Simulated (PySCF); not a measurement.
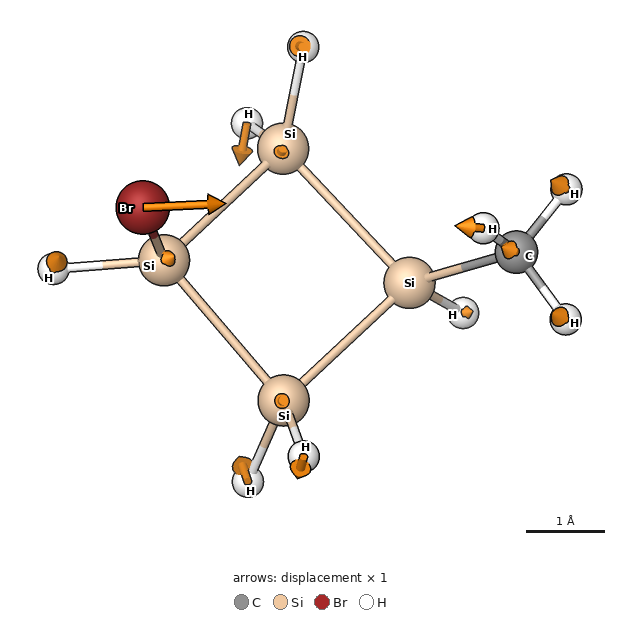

This is a relaxation of CH9BrSi4. The starting structure is drawn; orange arrows show the displacements, at their true length. The two geometries are superimposed by the best rigid fit.

The picture is a ball-and-stick view, seen at a tilt.

The start comes from GFN2-xTB.

These are results of PBE0-D3(BJ)/def2-SVP geometry optimisation, gas phase (PySCF 2.14.0, density-fitted response routines), not measurements. 

Which element moves most?

Bromine: up to 1.09 Å, against 0.62 Å for hydrogen.

Describe the change and its energy.

The atom that moves furthest after the best rigid fit is the Br atom (1.09 Å). Largest moves by element: Br 1.09 Å, H 0.62 Å, C 0.32 Å, Si 0.25 Å. Some distances before and after: H–Si 1.469 → 1.499 Å, Br–Si 2.280 → 2.260 Å, C–Si 1.904 → 1.884 Å, C–H 1.086 → 1.101 Å. Among the angles between lasting bonds that change: Br–Si–H 97.8° → 107.2°, H–Si–H 104.3° → 110.0°, Si–Si–H 116.0° → 110.4°. Among other motions, torsion angles change about Si–Si by about 20°, Si–Si by about 20°. The energy falls by 6.54 kcal/mol in 13 geometry steps. The largest force component goes from 0.99 to 0.01 eV/Å. The run took of the order of 3 core-minutes on a shared host.
